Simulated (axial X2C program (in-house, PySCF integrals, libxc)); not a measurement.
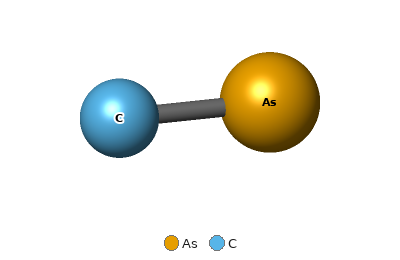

*The molecule at the reference distance of 1.663 Å.*

## Relativistic diatomic calculation, with input and output: AsC

System: AsC.
Method: EOM-EA-CCSD, two-component X2C with atomic mean-field Coulomb and Gaunt terms, As dyall-acv3z, C dyall-av3z (cores contracted) (axial X2C program (in-house, PySCF integrals, libxc)).

**Input**
```
{"zs": [33, 6], "q": 0, "bas": ["dyall-acv3z", "dyall-av3z"], "r0": 1.81, "eom": "ea", "thr": -2.0, "nmax": 92, "grid": [1, 0.96, 1.045, 0.92, 1.09, 1.15]}
```

The line is the task of a batch: nuclear charges, charge, bases, a first guess of the distance and further settings. This report covers the levels named above. The log is that of the reference distance.

The run was one of a batch that the task file lists, launched with:
```bash
python <driver script> task.json out
```

**Log**
```
two-component X2C + atomic mean field  HF
basis functions 177  fitting functions 964  grid points 5075
iter        total energy     max residual
   1      -2295.674702820     2.66e-01
   2      -2295.700070636     6.66e-03
   3      -2295.702288581     4.98e-03
   4      -2295.703152194     4.31e-03
   5      -2295.704185116     3.62e-03
   6      -2295.705624775     2.50e-03
   7      -2295.706477025     1.51e-03
   8      -2295.706979687     6.47e-04
   9      -2295.707091958     3.69e-04
  10      -2295.707124437     2.07e-04
  11      -2295.707133783     9.81e-05
  12      -2295.707135165     2.35e-05
  13      -2295.707135290     1.42e-05
  14      -2295.707135299     3.30e-06
  15      -2295.707135300     1.44e-06
converged
one-electron -3307.61748177  Coulomb 1037.20518011  exact exchange -87.49332204  xc functional 0.00000000  nuclear repulsion 63.00486336  atomic mean-field constant -0.80637496
correlated 8  virtual 274  natural virtual 92  E(MP2) -0.220839928  MP2 remainder -0.019027467
iter   CCSD correlation   residual
   1     -0.220537704   1.81e-01
   2     -0.233987549   1.15e-01
   3     -0.242467513   8.30e-02
   4     -0.245930550   6.06e-02
   5     -0.248684805   4.56e-02
   6     -0.249797150   3.62e-02
   7     -0.250450171   3.12e-02
   8     -0.250514127   2.72e-02
   9     -0.250406420   2.47e-02
  10     -0.250345365   2.26e-02
  11     -0.248788217   1.68e-02
  12     -0.247806850   1.77e-02
  13     -0.247753792   2.27e-02
  14     -0.248889547   2.49e-02
  15     -0.249035380   1.83e-02
  16     -0.248913447   1.73e-02
  17     -0.249635901   1.58e-02
  18     -0.249259654   9.86e-03
  19     -0.249072088   9.03e-03
  20     -0.248809080   8.57e-03
  21     -0.248706558   8.45e-03
  22     -0.248412549   9.02e-03
  23     -0.248509439   1.06e-02
  24     -0.248591931   1.03e-02
  25     -0.248927668   9.26e-03
  26     -0.248926618   8.10e-03
  27     -0.248960656   8.06e-03
  28     -0.249064830   8.02e-03
  29     -0.248653404   8.09e-03
  30     -0.248737167   8.34e-03
  31     -0.246298836   9.44e-03
  32     -0.247452556   1.92e-02
  33     -0.240278051   3.90e-02
  34     -0.244547529   1.15e-01
  35     -0.235819716   7.43e-02
  36     -0.235502958   1.22e-01
  37     -0.242586550   1.25e-01
  38     -0.245847062   4.98e-02
  39     -0.246341535   2.74e-02
  40     -0.249253387   5.58e-02
  41     -0.248198122   2.47e-02
  42     -0.248037403   3.52e-02
  43     -0.225564147   1.46e-02
  44     -0.232039291   2.50e-01
  45     -0.236067796   1.66e-01
  46     -0.241108819   1.21e-01
  47     -0.230620211   6.61e-02
  48     -0.214479898   1.84e-01
  49     -0.246950716   4.13e-01
  50     -0.246961127   2.33e-02
  51     -0.247583900   2.33e-02
  52     -0.247868074   2.59e-02
  53     -0.246498908   3.08e-02
  54     -0.239365735   5.10e-02
  55     -0.239749360   1.19e-01
  56     -0.244329616   1.16e-01
  57     -0.181896716   4.64e-02
  58     -0.241649612   9.86e-01
  59     -0.245994195   9.93e-02
  60     -0.246252763   4.19e-02
  61     -0.246669394   5.32e-02
  62     -0.244685744   4.54e-02
  63     -0.243576700   4.77e-02
  64     -0.245205955   5.58e-02
  65     -0.234904774   4.44e-02
  66     -0.247025387   1.39e-01
  67     -0.246876054   4.06e-02
  68     -0.246772097   4.45e-02
  69     -0.246734444   4.60e-02
  70     -0.246923316   4.62e-02
(T) None  T1 0.3504  D1 0.6952  max T2 0.265
```

**Outcome**

```tsv
quantity	value
outcome	not converged in a step after the SCF shown
hardware	1 thread of Arm Neoverse N1, 98 GiB of memory available, shared host
wall time	21 s
peak memory	0.5 GiB
```

**Diagnosis**

The SCF whose log is shown converged, but the driver noted: CCSD of the reference did not converge. The run therefore gave no full result. To bear in mind: CCSD of the reference did not converge.
